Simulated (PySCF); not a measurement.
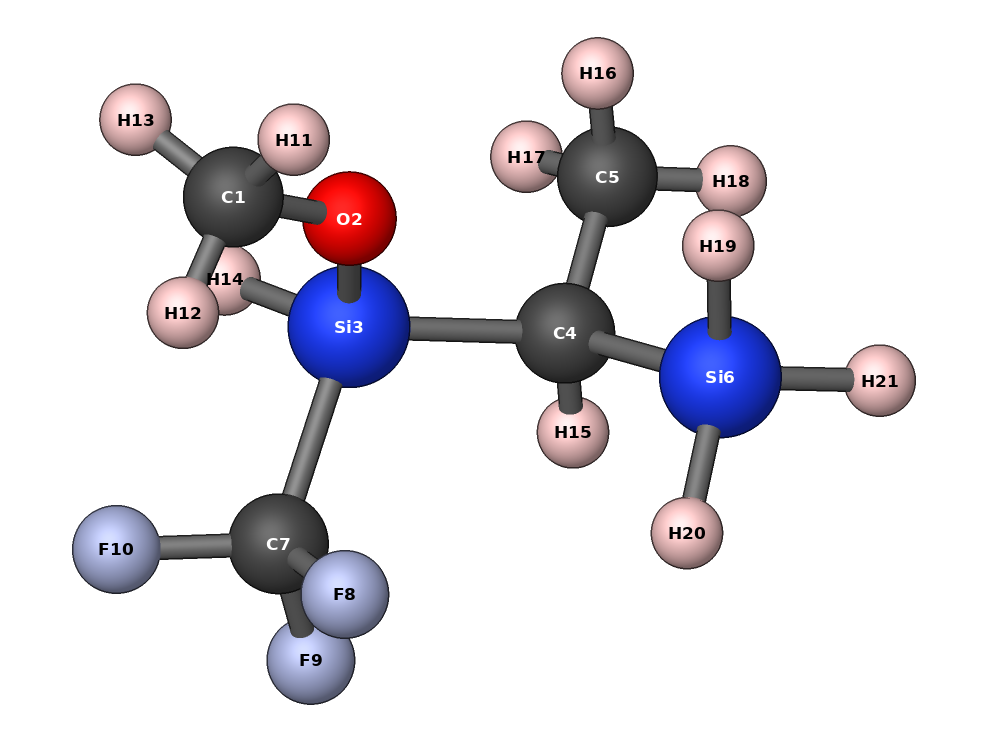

The geometry was computed by an optimisation with GFN2-xTB. No frequency run is at hand to confirm it as a minimum. Properties computed with GIAO PBE0/pcSseg-1 NMR shielding, non-relativistic, gas phase (PySCF 2.14.0). Principal shieldings σ11 ≤ σ22 ≤ σ33, span Ω = σ33 − σ11, skew κ = 3(σiso − σ22)/Ω.

Give the shielding tensors of the O atoms.

```csv
atom,σ11,σ22,σ33,σiso,Ω,κ
O2,297.0,343.8,358.1,333.0,61.1,−0.53
```

Shieldings and span in ppm.

The geometry is semi-empirical. Around Si such bond lengths and angles can be off by a tenth of an ångström or more and by several degrees, and values that hang on the shape move with them.

Cost: the PBE0/pcSseg-1 NMR shielding run behind this (21 atoms in its input) took 2.5 min of wall time on one thread of AMD EPYC 7571, with a peak memory of 1.1 GiB. The host was shared with other jobs.
